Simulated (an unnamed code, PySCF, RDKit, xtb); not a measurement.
# BNH2BrCl: from the formula to a structure

Given the formula BNH2BrCl and nothing else, which arrangement of the atoms is the most stable in the gas at 298.15 K, and what are its properties?

The funnel: GFN2-xTB relaxations, single points with a density functional, relaxations at PBE0-D3(BJ)/def2-SVP, harmonic vibrations, and a last energy at a higher level. All values are calculated.

3 further runs of the same task are left out: 3 set aside as unsound or not needed.

### Step 1. Candidates

A program enumerates the bonding patterns with one Lewis structure each (two rings at most, one unusual centre or charged pair), with their diastereomers. O–O, O–halogen and N–halogen bonds and N–N–N chains are not drawn. That gives 1 candidate.

| label | SMILES | spin |
| --- | --- | --- |
| c663 | NB(Cl)Br | singlet |

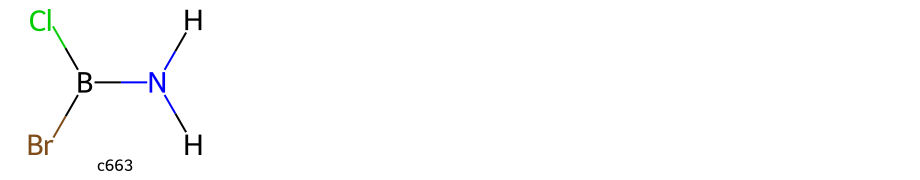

Structural formulas of the candidates.

Candidates are built by distance geometry, with a force field where one applies, in up to four conformers (letters a to d). 1 start with atoms placed at random is added, to find patterns that the rules miss.

### Step 2. Cheap relaxation of all starts

All 2 starts are relaxed the same way. One of them, c062 (atoms placed at random), in full:

Input file start.xyz:

```xyz
6
c062
B     -0.816120    -0.905080    -0.312040
Br     0.796510    -0.296180    -0.598880
Cl     0.220860     1.040730     1.449300
N     -0.635380    -0.901020     1.807680
H     -0.275800     0.059690     1.824240
H      1.849900     0.495520     0.469630
```

Command:

```sh
xtb start.xyz --gfn 2 --opt
```

The program printed (excerpt; [...] marks lines left out):

```text
* xtb version 6.7.1
[...]
          :  # basis functions                  30          :
[...]
          :  # electrons                        24          :
[...]
          :  Hamiltonian                  GFN2-xTB          :
[...]
          :  net charge                          0          :
          :  unpaired electrons                  0          :
[...]
   *** convergence criteria satisfied after 36 iterations ***
[...]
   *** GEOMETRY OPTIMIZATION CONVERGED AFTER 98 ITERATIONS ***
[...]
   *** convergence criteria satisfied after 3 iterations ***
[...]
         ::                     SUMMARY                     ::
         :::::::::::::::::::::::::::::::::::::::::::::::::::::
         :: total energy             -13.842589249861 Eh    ::
         :: gradient norm              0.000784120509 Eh/a0 ::
         :: HOMO-LUMO gap              6.658904210307 eV    ::
         ::.................................................::
         :: SCC energy               -13.955873831770 Eh    ::
         :: -> isotropic ES            0.053247244890 Eh    ::
         :: -> anisotropic ES         -0.006625606638 Eh    ::
         :: -> anisotropic XC         -0.008066540323 Eh    ::
         :: -> dispersion             -0.003152861893 Eh    ::
         :: repulsion energy           0.113284581909 Eh    ::
         :: add. restraining           0.000000000000 Eh    ::
         :: total charge               0.000000000000 e     ::
         :::::::::::::::::::::::::::::::::::::::::::::::::::::
[...]
        12        2.0000           -0.4265101             -11.6059 (HOMO)
        13                         -0.1817999              -4.9470 (LUMO)
[...]
     #   Z          covCN         q      C6AA      α(0)
     1   5          1.692     0.355    34.173    12.319
     2  35          0.857    -0.172   189.607    22.201
     3  17          0.845    -0.341   110.085    16.051
     4   7          1.708    -0.372    30.423     8.156
     5   1          0.861     0.190     1.159     1.686
     6   1          0.844     0.340     0.608     1.222
[...]
     #   Z sym  total        # sym  WBO       # sym  WBO       # sym  WBO
 ---------------------------------------------------------------------------
     1   5      3.486 --     4      2.379     2      1.097
     2  35      1.196 --     1      1.097
     3  17      0.884 --     6      0.880
     4   7      3.412 --     1      2.379     5      0.949
     5   1      0.964 --     4      0.949
     6   1      0.885 --     3      0.880
 ---------------------------------------------------------------------------
[...]
molecular dipole:
                 x           y           z       tot (Debye)
 q only:       -0.173      -0.350      -0.387
   full:       -0.803      -0.371       0.473       2.550
molecular quadrupole (traceless):
[...]
          | TOTAL ENERGY              -13.842589249861 Eh   |
          | GRADIENT NORM               0.000784120509 Eh/α |
          | HOMO-LUMO GAP               6.658904210307 eV   |
           -------------------------------------------------
[...]
```

### Step 3. Distinct minima at GFN2-xTB

2 of the 2 relaxations converged. 2 distinct structures remain:

| label | start | SMILES after | spin | energy (kcal/mol) | note |
| --- | --- | --- | --- | --- | --- |
| c663a | drawn | NB(Cl)Br | singlet | 0.0 |  |
| c062 | random | Cl.N=BBr | singlet | 40.3 | fell apart |

### Step 4. Single points on the low minima

A choice of the minima (the low ones first, few conformers of a pattern, up to a cap) and the lowest that fell apart get a single point at r2SCAN-D4/def2-SVP on the tight-binding geometry, and one at HF/STO-3G for comparison. The lowest singlets are also tried as triplets at the same geometry (label ending in t). The first, c663a:

Input file input.yaml:

```yaml
basis:
  gaussian:
    orbitals: def2-SVP
crystal:
  periodic: [false, false, false]
  atoms:
    - {symbol: B, position_ang: [-0.607615, 2.069207, 0.335812]}
    - {symbol: Br, position_ang: [-1.751879, 3.445042, 0.946048]}
    - {symbol: Cl, position_ang: [1.118418, 2.254233, 0.386129]}
    - {symbol: N, position_ang: [-1.167450, 0.902622, -0.154794]}
    - {symbol: H, position_ang: [-0.625886, 0.125545, -0.494505]}
    - {symbol: H, position_ang: [-2.161241, 0.744791, -0.204679]}
hamiltonian:
  xc: {name: r2SCAN}
  dispersion: d4
scf:
  lower_state_search: "off"
```

Command:

```sh
dft run input.yaml --threads 2 --pin off --max-ram 4350MiB --events-out events.jsonl --progress --plain --runs-dir runs
```

The program printed (excerpt; [...] marks lines left out):

```text
Warning: RAYON_NUM_THREADS=2 ignored (pool sized by the plan → 2); use --threads N
Functional definition: r2SCAN
  name "r2SCAN"
[...]
982 factors; their error is unknown
[...]
mean field -84755.19780281 eV, -3114.6960701166 hartree, gradient 4.9e-6 eV, S^2 0.000000; 0 other end points of the search recorded, 0 dependent functions left out
reference -84755.19780989 eV, -3114.6960703772 hartree; 33, 33 occupied and 55, 55 virtual orbitals, 982 factors
Total energy: -84755.23090790 eV, -3114.6972867065 hartree
Checks for a lower state left out: stability, starts, cluster_reference, orbital_swaps, neighbouring_geometries, increment
```

Run time: 1.2 s. Hardware: 2 threads of Arm Neoverse V2, shared host.

Relative energies in kcal/mol, each column from its lowest structure that stays in one piece:

```csv
label,SMILES,spin,GFN2-xTB,HF/STO-3G,r2SCAN-D4/def2-SVP
c663a,NB(Cl)Br,singlet,0.0,0.0,0.0
c062,Cl.N=BBr,singlet,40.3,82.3,63.5
c663at,NB(Cl)Br,triplet,–,–,140.4
```

### Step 5. Relaxing the best candidates

2 candidates are relaxed at PBE0-D3(BJ)/def2-SVP (chosen among the lowest in one piece, with other spins of them). The first, c663a:

Input file input.yaml:

```yaml
crystal:
  periodic: [false, false, false]
  atoms:
    - {symbol: B, position_ang: [-0.607615, 2.069207, 0.335812]}
    - {symbol: Br, position_ang: [-1.751879, 3.445042, 0.946048]}
    - {symbol: Cl, position_ang: [1.118418, 2.254233, 0.386129]}
    - {symbol: "N", position_ang: [-1.167450, 0.902622, -0.154794]}
    - {symbol: H, position_ang: [-0.625886, 0.125545, -0.494505]}
    - {symbol: H, position_ang: [-2.161241, 0.744791, -0.204679]}
basis:
  gaussian: {orbitals: def2-SVP}
hamiltonian: {xc: pbe0, dispersion: d3bj}
scf: {lower_state_search: "off"}
relax: {f_tol: 0.003}
```

Command:

```sh
dft run input.yaml --threads 2 --pin off --max-ram 4350MiB --events-out events.jsonl --progress --plain --runs-dir runs
```

The program printed (excerpt; [...] marks lines left out):

```text
Warning: RAYON_NUM_THREADS=2 ignored (pool sized by the plan → 2); use --threads N
[...]
Functional definition: PBE0
  name "PBE0"
[...]
934 factors; integrals over basis functions are off by at most 3.6e-4 eV
[...]
mean field -84742.63216843 eV, -3114.2342915707 hartree, gradient 5.0e-6 eV, S^2 0.000000; 0 other end points of the search recorded, 0 dependent functions left out
[...]
reference -84742.63218897 eV, -3114.2342923257 hartree; 33, 33 occupied and 55, 55 virtual orbitals, 934 factors
relax step   1: F+E_penalty+E_count = -84742.76173427 eV  Δ(F+E_penalty+E_count) = +0.000e0 eV  max|allowed force component| = 7.079e-1 eV/Å  Δτ_max = 0.0000 Å  (14 SCF iters, accepted)
[...]
relax step   5: F+E_penalty+E_count = -84742.79033271 eV  Δ(F+E_penalty+E_count) = +1.587e-5 eV  max|allowed force component| = 4.995e-2 eV/Å  Δτ_max = 0.0085 Å  (13 SCF iters, rejected (line search))
[...]
relax step   6: F+E_penalty+E_count = -84742.79054471 eV  Δ(F+E_penalty+E_count) = -1.961e-4 eV  max|allowed force component| = 3.422e-4 eV/Å  Δτ_max = 0.0031 Å  (14 SCF iters, accepted)
Total energy: -84742.79056533 eV, -3114.2401125492 hartree
Atom 0 at    -0.615347     2.057717     0.331622 Å, force     0.000122    -0.000312     0.000082 eV/Å
Atom 1 at    -1.759744     3.475214     0.958470 Å, force    -0.000200     0.000101    -0.000015 eV/Å
Atom 2 at     1.136012     2.257119     0.387153 Å, force    -0.000035    -0.000159    -0.000151 eV/Å
Atom 3 at    -1.174535     0.888586    -0.159662 Å, force     0.000320    -0.000032    -0.000035 eV/Å
Atom 4 at    -0.608088     0.121357    -0.497998 Å, force     0.000135     0.000336     0.000127 eV/Å
Atom 5 at    -2.173952     0.741446    -0.205574 Å, force    -0.000342     0.000065    -0.000009 eV/Å
Dipole moment:    -0.215774    -0.544492    -0.229562 e Å
Checks for a lower state left out: stability, starts, cluster_reference, orbital_swaps, neighbouring_geometries, increment
```

It took 8.7 s on 2 threads of Arm Neoverse V2, shared host.

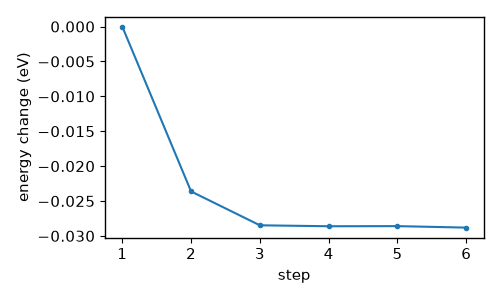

Energy along the run, all evaluated steps.

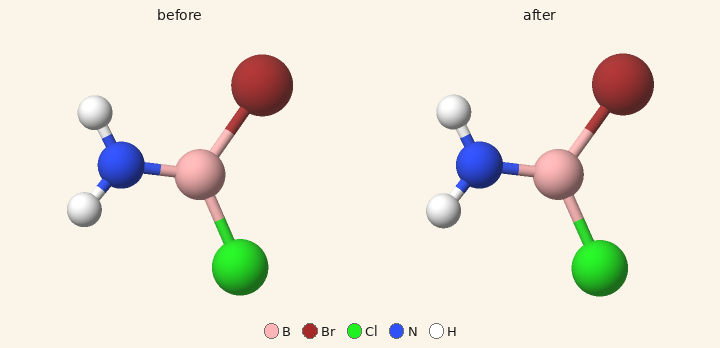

Before and after, at one scale.

After the run. Bond lengths: B1–Br2 1.927 Å, B1–Cl3 1.764 Å, B1–N4 1.386 Å, N4–H5 1.012 Å, N4–H6 1.011 Å. Angles: Br2–B1–Cl3 119.8°, Br2–B1–N4 119.8°, Cl3–B1–N4 120.5°, B1–N4–H5 122.2°, B1–N4–H6 122.5°, H5–N4–H6 115.3°.

### Step 6. Ranking at PBE0-D3(BJ)/def2-SVP

| label | spin | r2SCAN-D4/def2-SVP (kcal/mol) | PBE0-D3(BJ)/def2-SVP, relaxed (kcal/mol) | time |
| --- | --- | --- | --- | --- |
| c663a | singlet | 0.0 | 0.0 | 8.7 s |
| c663at | triplet | 140.4 | 99.3 | 57 s |

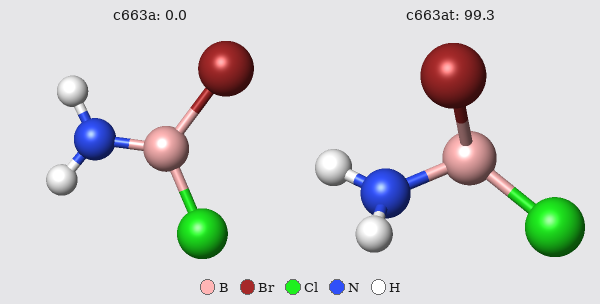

The relaxed structures, with energies at PBE0-D3(BJ)/def2-SVP in kcal/mol.

### Step 7. Harmonic analysis of the finalists

The lowest few in one piece go on as finalists. Harmonic vibrations at PBE0-D3(BJ)/def2-SVP test each finalist and give the zero-point energy and the thermal terms. The first, c663a:

Input file input.yaml:

```yaml
crystal:
  periodic: [false, false, false]
  atoms:
    - {symbol: B, position_ang: [-0.615347, 2.057717, 0.331622]}
    - {symbol: Br, position_ang: [-1.759744, 3.475214, 0.958470]}
    - {symbol: Cl, position_ang: [1.136012, 2.257119, 0.387153]}
    - {symbol: "N", position_ang: [-1.174535, 0.888586, -0.159662]}
    - {symbol: H, position_ang: [-0.608088, 0.121357, -0.497998]}
    - {symbol: H, position_ang: [-2.173952, 0.741446, -0.205574]}
basis:
  gaussian:
    orbitals: def2-SVP
hamiltonian:
  xc: pbe0
  dispersion: d3bj
scf:
  lower_state_search: off
phonons: {}
```

Command:

```sh
dft run input.yaml --threads 2 --pin off --max-ram 4350MiB --events-out events.jsonl --progress --plain --runs-dir runs
```

The program printed (excerpt; [...] marks lines left out):

```text
Warning: RAYON_NUM_THREADS=2 ignored (pool sized by the plan → 2); use --threads N
[... 2 set-up lines as earlier in the session ...]
[...]
936 factors; integrals over basis functions are off by at most 3.8e-4 eV
[...]
mean field -84742.66187803 eV, -3114.2353833783 hartree, gradient 5.5e-6 eV, S^2 0.000000; 0 other end points of the search recorded, 0 dependent functions left out
[...]
reference -84742.66189865 eV, -3114.2353841359 hartree; 33, 33 occupied and 55, 55 virtual orbitals, 936 factors
[...]
936 factors; integrals over basis functions are off by at most 3.8e-4 eV
mean field -84742.66176452 eV, -3114.2353792067 hartree, gradient 1.7e-6 eV, S^2 0.000000; 0 other end points of the search recorded, 0 dependent functions left out
[...]
reference -84742.66178513 eV, -3114.2353799645 hartree; 33, 33 occupied and 55, 55 virtual orbitals, 936 factors
[...]
936 factors; integrals over basis functions are off by at most 3.8e-4 eV
[...]
reference -84742.66189742 eV, -3114.2353840909 hartree; 33, 33 occupied and 55, 55 virtual orbitals, 936 factors
Total energy: -84742.79056642 eV, -3114.2401125896 hartree
Atom 0 at    -0.615347     2.057717     0.331622 Å, force     0.000088    -0.000302     0.000083 eV/Å
Atom 1 at    -1.759744     3.475214     0.958470 Å, force    -0.000178     0.000084    -0.000021 eV/Å
Atom 2 at     1.136012     2.257119     0.387153 Å, force    -0.000038    -0.000160    -0.000150 eV/Å
Atom 3 at    -1.174535     0.888586    -0.159662 Å, force     0.000318    -0.000020    -0.000026 eV/Å
Atom 4 at    -0.608088     0.121357    -0.497998 Å, force     0.000142     0.000330     0.000123 eV/Å
Atom 5 at    -2.173952     0.741446    -0.205574 Å, force    -0.000332     0.000068    -0.000009 eV/Å
Dipole moment:    -0.215773    -0.544492    -0.229562 e Å
Vibrations: 217.09 294.87 449.49 497.24 542.86 572.11 762.23 1062.71 1370.59 1587.02 3632.41 3746.80 cm⁻¹, zero-point energy 0.913480 eV
Checks for a lower state left out: stability, starts, cluster_reference, orbital_swaps, neighbouring_geometries, increment
```

Run time: 38 s. Hardware: 2 threads of Arm Neoverse V2, shared host.

### Step 8. Zero-point energy and free-energy terms

At 298.15 K and 1 atm, ideal gas, rigid rotor and harmonic oscillator:

```csv
label,SMILES,spin,point group,lowest mode (cm⁻¹),zero-point (kcal/mol),G − E (kcal/mol)
c663a,NB(Cl)Br,singlet,Cs,217,21.1,2.5
c663at,NB(Cl)Br,triplet,C1,172,19.3,-0.6
```

Chiral structures get −RT ln 2 for their mirror image.

### Step 9. Energies at the top level

Single points at CCSD(T)/def2-TZVP on the refined geometries decide the order.

c663a, CCSD(T)/def2-TZVP:

Input file input.yaml:

```yaml
crystal:
  periodic: [false, false, false]
  atoms:
    - {symbol: B, position_ang: [-0.615347, 2.057717, 0.331622]}
    - {symbol: Br, position_ang: [-1.759744, 3.475214, 0.958470]}
    - {symbol: Cl, position_ang: [1.136012, 2.257119, 0.387153]}
    - {symbol: N, position_ang: [-1.174535, 0.888586, -0.159662]}
    - {symbol: H, position_ang: [-0.608088, 0.121357, -0.497998]}
    - {symbol: H, position_ang: [-2.173952, 0.741446, -0.205574]}
basis:
  gaussian: {orbitals: def2-TZVP}
correlation: {method: ccsd_t, frozen_orbitals: {Cl: 5, "N": 1, B: 1, H: 0, Br: 9}}
```

Command:

```sh
dft run input.yaml --threads 2 --pin off --max-ram 4350MiB --events-out events.jsonl --progress --plain --runs-dir runs
```

The program printed (excerpt; [...] marks lines left out):

```text
Warning: RAYON_NUM_THREADS=2 ignored (pool sized by the plan → 2); use --threads N
Functional definition: HF
  name "HF"
[...]
1043 factors; integrals over basis functions are off by at most 1.1e-3 eV
[...]
mean field -84692.53246080 eV, -3112.3931612740 hartree, gradient 2.3e-6 eV, S^2 0.000000; 0 other end points of the search recorded, 0 dependent functions left out
16 core orbitals not correlated: weight in the atoms' cores, before any rotation towards them, 1.000 or more for the frozen orbitals, at most 0.000 for the correlated occupied ones
reference -84692.53246080 eV, -3112.3931612740 hartree; 17, 17 occupied and 126, 126 virtual orbitals, 1043 factors
second order -20.82462730 eV of doubles, -0.00000000 eV of singles
cycle   1  -21.09415341 eV  change   -2.7e-1 eV  update   8.8e-2
[...]
cycle   9  -21.60934216 eV  change   -4.6e-6 eV  update   1.6e-5
perturbative correction -0.86685958 eV, -0.0318565019 hartree
Total energy: -84715.00866254 eV, -3113.2191464529 hartree
```

It took 42 s on 2 threads of Arm Neoverse V2, shared host; peak memory 1.2 GiB.

### Step 10. c663at at CCSD(T)/def2-TZVP

Input file input.yaml:

```yaml
crystal:
  periodic: [false, false, false]
  atoms:
    - {symbol: B, position_ang: [-0.495173, 2.307467, -0.184411]}
    - {symbol: Br, position_ang: [-1.742820, 2.875810, 1.409897]}
    - {symbol: Cl, position_ang: [1.247297, 2.293337, 0.176465]}
    - {symbol: "N", position_ang: [-1.181265, 0.983227, -0.240619]}
    - {symbol: H, position_ang: [-0.987596, 0.233365, 0.428909]}
    - {symbol: H, position_ang: [-2.036097, 0.848235, -0.776231]}
basis:
  gaussian: {orbitals: def2-TZVP}
magnetization: {spin_polarized: true, initial_magnetization: 2}
correlation: {method: ccsd_t, frozen_orbitals: {Cl: 5, "N": 1, B: 1, H: 0, Br: 9}}
scf: {omitted_lower_state_checks: [cluster_reference]}
```

Command:

```sh
dft run input.yaml --threads 2 --pin off --max-ram 4350MiB --events-out events.jsonl --progress --plain --runs-dir runs
```

The program printed (excerpt; [...] marks lines left out):

```text
Warning: RAYON_NUM_THREADS=2 ignored (pool sized by the plan → 2); use --threads N
[... 2 set-up lines as earlier in the session ...]
[...]
1044 factors; integrals over basis functions are off by at most 1.1e-3 eV
[...]
mean field -84688.47045058 eV, -3112.2438851519 hartree, gradient 4.6e-6 eV, S^2 2.023914; 1 other end points of the search recorded, 0 dependent functions left out
16 core orbitals not correlated: weight in the atoms' cores, before any rotation towards them, 1.000 or more for the frozen orbitals, at most 0.000 for the correlated occupied ones
reference -84688.47045058 eV, -3112.2438851519 hartree; 18, 16 occupied and 125, 127 virtual orbitals, 1044 factors
second order -19.95431082 eV of doubles, -0.00000000 eV of singles
cycle   1  -20.39268754 eV  change   -4.4e-1 eV  update   1.1e-1
[...]
cycle  16  -21.07467866 eV  change   -1.2e-5 eV  update   9.2e-6
perturbative correction -0.87992330 eV, -0.0323365848 hartree
Total energy: -84710.42505254 eV, -3113.0507018925 hartree
Checks for a lower state left out: cluster_reference
```

It took 4 min on 2 threads of Arm Neoverse V2, shared host; peak memory 3.1 GiB.

### Step 11. Free energies and the winner

Energies in kcal/mol from c663a; G adds the thermal terms to the CCSD(T)/def2-TZVP energy. The columns left of the relaxed level are at the tight-binding geometries.

```csv
label,SMILES,spin,r2SCAN-D4/def2-SVP,PBE0-D3(BJ)/def2-SVP,HF/def2-TZVP,MP2/def2-TZVP,CCSD(T)/def2-TZVP,G,share at equilibrium,T1
c663a,NB(Cl)Br,singlet,0.0,0.0,0.0,0.0,0.0,0.0,100.0 %,0.009
c663at,NB(Cl)Br,triplet,140.4,99.3,93.7,113.7,105.7,102.6,< 0.1 %,0.028
```

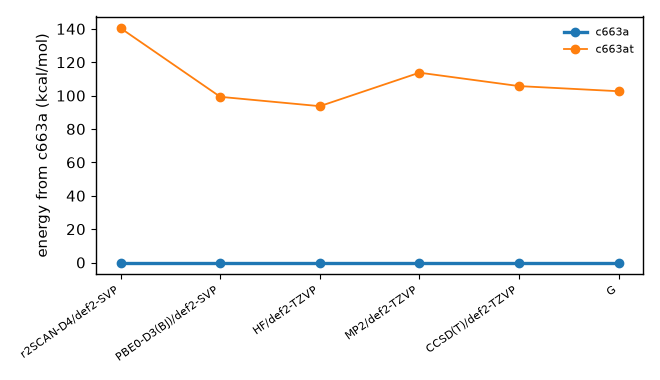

The finalists at each level, measured from c663a.

Lowest found: c663a, `NB(Cl)Br`, a singlet of point group Cs. Bond lengths: B1–Br2 1.927 Å, B1–Cl3 1.764 Å, B1–N4 1.386 Å, N4–H5 1.012 Å, N4–H6 1.011 Å. Angles: Br2–B1–Cl3 119.8°, Br2–B1–N4 119.8°, Cl3–B1–N4 120.5°, B1–N4–H5 122.2°, B1–N4–H6 122.5°, H5–N4–H6 115.3°.

```xyz
6

B    -0.6153    2.0577    0.3316
Br   -1.7597    3.4752    0.9585
Cl    1.1360    2.2571    0.3872
N    -1.1745    0.8886   -0.1597
H    -0.6081    0.1214   -0.4980
H    -2.1740    0.7414   -0.2056
```

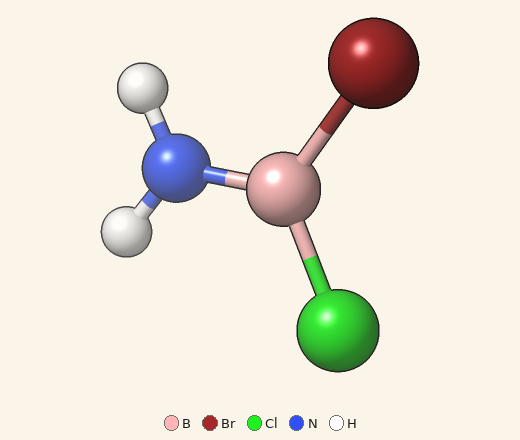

The lowest structure found, seen from a chosen angle (boron pink, bromine red, chlorine green, nitrogen blue, hydrogen white).

### Step 12. Density, orbitals and dipole (PBE0/def2-TZVPD)

Input file input.yaml:

```yaml
crystal:
  periodic: [false, false, false]
  atoms:
    - {symbol: B, position_ang: [-0.615347, 2.057717, 0.331622]}
    - {symbol: Br, position_ang: [-1.759744, 3.475214, 0.958470]}
    - {symbol: Cl, position_ang: [1.136012, 2.257119, 0.387153]}
    - {symbol: N, position_ang: [-1.174535, 0.888586, -0.159662]}
    - {symbol: H, position_ang: [-0.608088, 0.121357, -0.497998]}
    - {symbol: H, position_ang: [-2.173952, 0.741446, -0.205574]}
basis:
  gaussian:
    orbitals: def2-TZVPD
hamiltonian:
  xc: pbe0
output: {forces: true, orbitals: {seedname: orbitals}}
```

Command:

```sh
dft run input.yaml --threads 2 --pin off --max-ram 4350MiB --events-out events.jsonl --progress --plain --runs-dir runs
```

The program printed (excerpt; [...] marks lines left out):

```text
Warning: RAYON_NUM_THREADS=2 ignored (pool sized by the plan → 2); use --threads N
[... 2 set-up lines as earlier in the session ...]
[...]
1226 factors; their error is unknown
[...]
mean field -84757.87414443 eV, -3114.7944238573 hartree, gradient 4.9e-5 eV, S^2 0.000000; 0 other end points of the search recorded, 0 dependent functions left out
[...]
reference -84757.87419091 eV, -3114.7944255653 hartree; 33, 33 occupied and 162, 162 virtual orbitals, 1226 factors
Total energy: -84757.87419091 eV, -3114.7944255653 hartree
Atom 0 at    -0.615347     2.057717     0.331622 Å, force     0.026944    -0.111745    -0.048109 eV/Å
Atom 1 at    -1.759744     3.475214     0.958470 Å, force     0.020381    -0.004764    -0.002451 eV/Å
Atom 2 at     1.136012     2.257119     0.387153 Å, force    -0.127616    -0.011486    -0.002825 eV/Å
Atom 3 at    -1.174535     0.888586    -0.159662 Å, force    -0.029383    -0.099532    -0.042135 eV/Å
Atom 4 at    -0.608088     0.121357    -0.497998 Å, force    -0.157309     0.194533     0.086004 eV/Å
Atom 5 at    -2.173952     0.741446    -0.205574 Å, force     0.266983     0.032994     0.009517 eV/Å
Dipole moment:    -0.208319    -0.497677    -0.209634 e Å
```

It took 5.7 s on 2 threads of Arm Neoverse V2, shared host; peak memory 0.54 GiB.

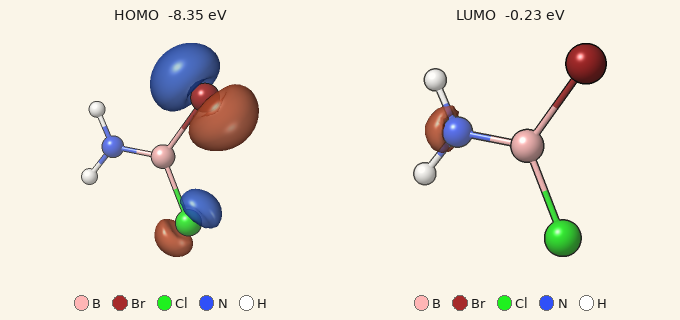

Frontier orbitals of this run, surfaces at ±0.2 Å^-3/2.

(Continued in part 2 of 2.)
